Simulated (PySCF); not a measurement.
# C7H14O3P2Re radical: open-shell or spin-flip excitations

What do calculations give for the open-shell or spin-flip excitations of C7H14O3P2Re radical (`C[PH](C)->[Re](<-[C-]#[O+])(<-[C-]#[O+])(<-[C-]#[O+])<-[PH](C)C`)?

Computed with PySCF 2.14.0 and routines of our own; the level stands in each step. Atoms count from 0.

### 1 The starting structure

27 atoms, charge 0, multiplicity 2; geometry from: GFN2-xTB.

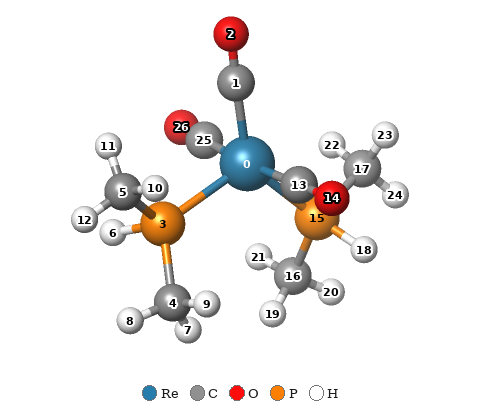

The starting geometry (rhenium blue, carbon grey, oxygen red, phosphorus orange, hydrogen white); sticks join atoms by distance alone.

### 2 Open-shell or spin-flip excitations: unrestricted TDDFT wB97X-D/def2-SVP Re:def2-TZVP

The job: settings as JSON, then the geometry in Å.

```
{"job": {"kind": "uabs", "xc": "wB97X-D", "basis": {"default": "def2-SVP", "Re": "def2-TZVP"}, "nstates": 15, "tda": false, "pol": false}, "charge": 0, "multiplicity": 2}
Re    -0.010200     0.050180     1.035280
C      0.603810     0.199530     2.877350
O      0.918820     0.281230     3.984760
P      2.007580     0.211050    -0.350810
C      2.022040     1.134490    -1.935050
C      3.476220     0.908600     0.485280
H      2.578850    -0.971940    -0.810280
H      1.308840     0.689610    -2.627320
H      3.019610     1.117340    -2.372830
H      1.724430     2.165000    -1.740010
H      3.246620     1.932570     0.782100
H      3.667770     0.326780     1.386390
H      4.347040     0.894540    -0.169450
C     -0.314820     1.978390     0.967420
O     -0.569620     3.097420     0.902700
P     -2.074620    -0.232560    -0.193700
C     -2.195490    -1.241230    -1.718250
C     -3.437220    -0.933880     0.807500
H     -2.721150     0.911470    -0.655810
H     -1.569660    -0.805270    -2.496470
H     -3.229600    -1.288000    -2.060050
H     -1.834710    -2.248340    -1.503900
H     -3.155690    -1.940130     1.123590
H     -3.573490    -0.320330     1.699060
H     -4.362580    -0.971740     0.232330
C      0.073320    -1.898070     1.149530
O      0.053890    -3.046730     1.200620
```

Level: unrestricted TDDFT wB97X-D/def2-SVP Re:def2-TZVP, vertical, gas phase, core orbitals frozen in the response.

Launch:

```console
> OMP_NUM_THREADS=4 python excited_run.py task.json out
```

The driver reads the jobs from task.json and runs them one after another.

The log of the run:

```text
coarse grid: 108168 points
cycle   1  E = -1260.9926634041  dE = -1.870e+01  |g| = 7.286e-01  |ddm| = 7.387e+00
cycle   2  E = -1260.9040988816  dE =  8.856e-02  |g| = 9.186e-01  |ddm| = 1.481e+00
cycle   3  E = -1261.2333186709  dE = -3.292e-01  |g| = 1.624e-01  |ddm| = 8.163e-01
cycle   4  E = -1261.2374140981  dE = -4.095e-03  |g| = 1.383e-01  |ddm| = 2.170e-01
cycle   5  E = -1261.2452203661  dE = -7.806e-03  |g| = 3.161e-02  |ddm| = 1.355e-01
cycle   6  E = -1261.2457811523  dE = -5.608e-04  |g| = 9.035e-03  |ddm| = 4.111e-02
cycle   7  E = -1261.2458562795  dE = -7.513e-05  |g| = 4.511e-03  |ddm| = 1.733e-02
cycle   8  E = -1261.2458848368  dE = -2.856e-05  |g| = 1.654e-03  |ddm| = 1.210e-02
cycle   9  E = -1261.2458916646  dE = -6.828e-06  |g| = 1.111e-03  |ddm| = 5.625e-03
final grid: 226736 points
cycle  10  E = -1261.2428120025  dE = -1.387e-04  |g| = 6.659e-03  |ddm| = 9.983e-02
cycle  11  E = -1261.2427504364  dE =  6.157e-05  |g| = 1.373e-02  |ddm| = 1.948e-02
cycle  12  E = -1261.2428326244  dE = -8.219e-05  |g| = 1.444e-03  |ddm| = 1.156e-02
cycle  13  E = -1261.2428340777  dE = -1.453e-06  |g| = 7.457e-04  |ddm| = 1.726e-03
cycle  14  E = -1261.2428355144  dE = -1.437e-06  |g| = 3.839e-04  |ddm| = 2.242e-03
cycle  15  E = -1261.2428371461  dE = -1.632e-06  |g| = 3.128e-04  |ddm| = 3.173e-03
cycle  16  E = -1261.2428385039  dE = -1.358e-06  |g| = 1.899e-04  |ddm| = 3.806e-03
cycle  17  E = -1261.2428391960  dE = -6.921e-07  |g| = 1.119e-04  |ddm| = 3.576e-03
cycle  18  E = -1261.2428393179  dE = -1.219e-07  |g| = 6.110e-05  |ddm| = 1.502e-03
cycle  19  E = -1261.2428393404  dE = -2.253e-08  |g| = 3.521e-05  |ddm| = 6.383e-04
cycle  20  E = -1261.2428393439  dE = -3.462e-09  |g| = 2.165e-05  |ddm| = 1.701e-04
cycle  21  E = -1261.2428393452  dE = -1.280e-09  |g| = 1.097e-05  |ddm| = 1.016e-04
cycle  22  E = -1261.2428393457  dE = -5.161e-10  |g| = 5.647e-06  |ddm| = 5.752e-05
converged SCF energy = -1261.2428393457

<S^2> of the reference = 0.7538 (exact 0.7500)

Excitations
state   eV       nm        f      <S^2>   main configurations
  1   0.8324   1489.5   0.00444   0.763   Hb->Lb 0.96  MC
  2   1.7179    721.7   0.00610   0.765   H-1b->Lb 0.96  MC
  3   2.0370    608.7   0.00080   0.763   H-2b->Lb 0.98  MC
  4   2.9679    417.8   0.00241   0.799   Ha->La 0.95  MLCT
  5   3.2776    378.3   0.00194   1.315   Ha->L+1a 0.53, Hb->L+1b 0.41  MLCT
  6   3.4391    360.5   0.00135   2.129   H-1a->La 0.40, Hb->L+1b 0.29, Ha->L+1a 0.27  MLCT
  7   3.7487    330.7   0.00048   1.832   H-1a->L+1a 0.41, H-1a->La 0.21, Hb->L+1b 0.13, Ha->L+1a 0.09  MLCT
  8   3.7977    326.5   0.00013   1.784   Ha->L+2a 0.45, H-1a->L+2a 0.14  MLCT
  9   3.8262    324.0   0.00110   1.511   H-1a->La 0.33, H-1a->L+1a 0.25, Hb->L+1b 0.13, Hb->L+2b 0.11  MLCT
 10   3.9361    315.0   0.00065   1.414   Hb->L+2b 0.47, H-1b->L+1b 0.18, H-1a->L+1a 0.13  MLCT
 11   3.9399    314.7   0.00051   1.900   H-1b->L+1b 0.33, Hb->L+2b 0.26, H-2a->La 0.12  MLCT
 12   4.0556    305.7   0.00013   1.832   Hb->L+3b 0.63, Ha->L+2a 0.12  MLCT
 13   4.1774    296.8   0.00070   2.273   Ha->L+3a 0.14, Hb->L+4b 0.12, H-1a->L+4a 0.10, H-1a->L+3a 0.10  MLCT
 14   4.2289    293.2   0.00155   2.102   H-1b->L+1b 0.28, H-1b->L+2b 0.24, H-2b->L+1b 0.17, H-2a->L+1a 0.14  MLCT
 15   4.2995    288.4   0.00024   2.371   H-2b->L+1b 0.24, H-2a->L+1a 0.24, H-3a->La 0.15, H-1b->L+2b 0.11  MLCT
```

Wall time 6.1 min (4 threads of Arm Neoverse V2, shared host); peak memory 2.1 GiB.

Key values:

```
quantity  value
    ⟨S²⟩  0.754
```

Löwdin spin populations:

Re0 0.63; C1 0.05; O2 0.03; P3 0.03; C4 0.01; C5 0.00; H6 0.00; H7 0.00; H8 0.00; H9 0.00; H10 0.00; H11 0.00; H12 0.00; C13 0.04; O14 0.04; P15 0.03; C16 0.02; C17 0.03; H18 0.00; H19 0.00; H20 0.00; H21 0.00; H22 0.00; H23 0.00; H24 0.01; C25 0.04; O26 0.05

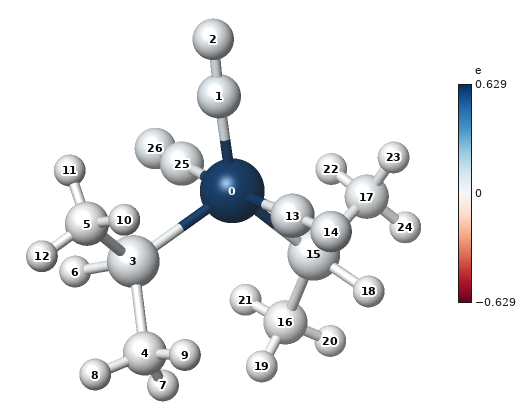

Löwdin spin populations, as colours on the atoms.

### 3 Open-shell or spin-flip excitations: unrestricted TDA M06/def2-SVP Re:def2-TZVP

Settings changed since step 2:

```diff
@@ -1,2 +1,2 @@
-{"job": {"kind": "uabs", "xc": "wB97X-D", "basis": {"default": "def2-SVP", "Re": "def2-TZVP"}, "nstates": 15, "tda": false, "pol": false}, "charge": 0, "multiplicity": 2}
+{"job": {"kind": "uabs", "xc": "M06", "basis": {"default": "def2-SVP", "Re": "def2-TZVP"}, "nstates": 2, "tda": true}, "charge": 0, "multiplicity": 2}
 Re    -0.010200     0.050180     1.035280
```

With the program's defaults for keys left out, this is: unrestricted TDA M06/def2-SVP Re:def2-TZVP, vertical, gas phase, core orbitals frozen in the response.

The log of the run:

```text
coarse grid: 108168 points
cycle   1  E = -1260.7966651669  dE = -1.860e+01  |g| = 6.624e-01  |ddm| = 7.401e+00
cycle   2  E = -1260.5988432392  dE =  1.978e-01  |g| = 9.962e-01  |ddm| = 1.952e+00
cycle   3  E = -1260.9938664984  dE = -3.950e-01  |g| = 2.127e-01  |ddm| = 1.110e+00
cycle   4  E = -1261.0090580360  dE = -1.519e-02  |g| = 1.031e-01  |ddm| = 2.221e-01
cycle   5  E = -1261.0119846460  dE = -2.927e-03  |g| = 6.755e-02  |ddm| = 1.495e-01
cycle   6  E = -1261.0139774637  dE = -1.993e-03  |g| = 1.131e-02  |ddm| = 5.793e-02
cycle   7  E = -1261.0140378879  dE = -6.042e-05  |g| = 4.998e-03  |ddm| = 1.643e-02
cycle   8  E = -1261.0140489736  dE = -1.109e-05  |g| = 1.932e-03  |ddm| = 6.322e-03
cycle   9  E = -1261.0140514008  dE = -2.427e-06  |g| = 6.369e-04  |ddm| = 3.263e-03
final grid: 226736 points
cycle  10  E = -1261.0145509760  dE = -2.027e-05  |g| = 1.743e-03  |ddm| = 2.403e-02
cycle  11  E = -1261.0145454975  dE =  5.479e-06  |g| = 4.044e-03  |ddm| = 5.914e-03
cycle  12  E = -1261.0145519698  dE = -6.472e-06  |g| = 1.258e-03  |ddm| = 4.076e-03
cycle  13  E = -1261.0145526901  dE = -7.203e-07  |g| = 2.518e-04  |ddm| = 1.280e-03
cycle  14  E = -1261.0145527249  dE = -3.486e-08  |g| = 1.537e-04  |ddm| = 4.381e-04
cycle  15  E = -1261.0145527435  dE = -1.853e-08  |g| = 5.116e-05  |ddm| = 2.676e-04
cycle  16  E = -1261.0145527486  dE = -5.127e-09  |g| = 3.577e-05  |ddm| = 2.084e-04
cycle  17  E = -1261.0145527505  dE = -1.955e-09  |g| = 2.001e-05  |ddm| = 1.121e-04
cycle  18  E = -1261.0145527514  dE = -8.567e-10  |g| = 8.337e-06  |ddm| = 9.458e-05
converged SCF energy = -1261.0145527514

Static polarisability (au): isotropic 178.440, principal 162.683 177.797 194.841

<S^2> of the reference = 0.7524 (exact 0.7500)

Excitations
state   eV       nm        f      <S^2>   main configurations
  1   0.9579   1294.3   0.00643   0.761   Hb->Lb 0.96  MC
  2   1.7655    702.3   0.00719   0.758   H-1b->Lb 0.94  MC
```

Wall time 4.9 min (4 threads of Arm Neoverse V2, shared host); peak memory 2.3 GiB.

From this job:

```
quantity  value
    ⟨S²⟩  0.752
```

### 4 Outcome

| quantity | value |
| --- | --- |
| lowest and brightest state of nearly pure spin, of 15 (step 2, unrestricted TDDFT wB97X-D/def2-SVP Re:def2-TZVP) | 0.83 eV; 1.72 eV, f = 0.006 |
| lowest and brightest state of nearly pure spin, of 2 (step 3, unrestricted TDA M06/def2-SVP Re:def2-TZVP) | 0.96 eV; 1.77 eV, f = 0.007 |

**Reading.** Steps that list no spin-orbit terms leave them out, which matters at and beside the heavy atoms. States whose ⟨S²⟩ lies well above the reference's are mixtures of spin states, an artefact of the unrestricted response, and are left out of the summary. The lowest state of nearly pure spin runs from 0.83 to 0.96 eV over the runs. The geometry comes from tight binding, which is rough for metal atoms, and these values hang on it.
